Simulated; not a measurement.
# Bridging oxygens in 43CaO–43SiO₂–14Al₂O₃ (mol %) glass

A 43CaO–43SiO₂–14Al₂O₃ (mol %) glass at 2.90 g/cm³. The cell comes from a melt at 4500 K, run with the pair potential of Pedone and co-workers (2006) and cooled to 300 K at 20 K/ps. After that the atoms were relaxed with PBE in the fixed cell. At this density PBE finds a pressure of 2.5 GPa: the cell would rather grow.

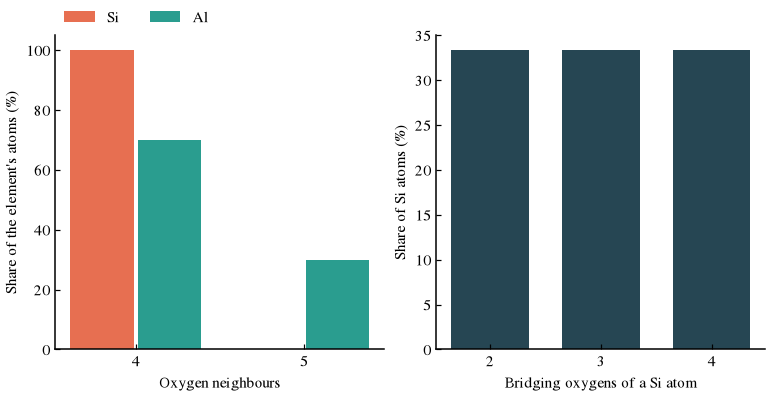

All 15 Si atoms have four oxygen neighbours. Of the 10 Al atoms 7 have four oxygen neighbours and 3 have five. Bonds to Ca aren't counted here. An oxygen bridges where it is bound to two or more Si or Al atoms: 42 of the 60 oxygens do, 17 hang on one such atom and 1 on none. On average a Si atom has 3.00 bridging oxygens. Of the 45 pairs of neighbouring units (each a Si or Al atom with its oxygens), 44 share a corner and 1 an edge. Real glass of this kind has fewer aluminium atoms without exactly four oxygens; some of these come from the fast quench.

Unless a measurement is named, the values are calculated.

The run (relaxation of atoms, PBE, Ca3Al2Si3O12, 100 atoms, k-mesh 1×1×1, cutoff 420 eV) took 1.8 min on 4 threads of Intel Xeon Platinum 8375C at 2.90GHz (Ice Lake), shared host.
